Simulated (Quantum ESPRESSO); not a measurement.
# As: electron bands

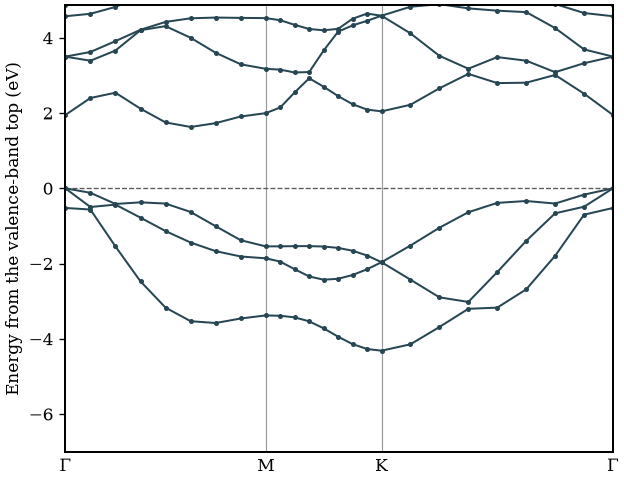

A single layer of As with a hexagonal cell, 1.4 Å from its lowest to its highest nuclei, with a = 3.611 Å in the plane. The bands below were taken from a PBE calculation by Quantum ESPRESSO (a plane-wave cutoff of 1361 eV). Dots are the computed points. Zero is the top of the valence band.

On the lines shown, the highest filled state is at Γ, the lowest empty one between M and Γ (about 37 % of the way from M). The gap between them is 1.63 eV and indirect; the smallest vertical gap is 1.95 eV, at Γ. The top valence bands (3 of them) reach down to −4.3 eV. Gaps from PBE tend to fall short of measured ones, often by a third or more. The run leaves out spin–orbit coupling, which splits some of these bands by up to a few tenths of an eV.

| point | highest filled (eV) | lowest empty (eV) | difference (eV) |
| --- | --- | --- | --- |
| Γ | 0.00 | 1.95 | 1.95 |
| M | −1.54 | 2.00 | 3.54 |
| K | −1.96 | 2.04 | 4.01 |

Wall times in the study that this comes from, which may hold more runs than are used here (Quantum ESPRESSO's pw.x, PBE, As, 2 atoms, cutoff 100 Ry), all on 8 MPI ranks of Arm Neoverse V1, shared host:

| run | k-mesh | wall time |
| --- | --- | --- |
| SCF | 12×12×1 | 37 s |
| bands at fixed density | – | 12 s |

Each time is that of one step. Some steps read the files of earlier runs, which need not all be listed here.

[This study's Quantum ESPRESSO runs used version 7.5.]
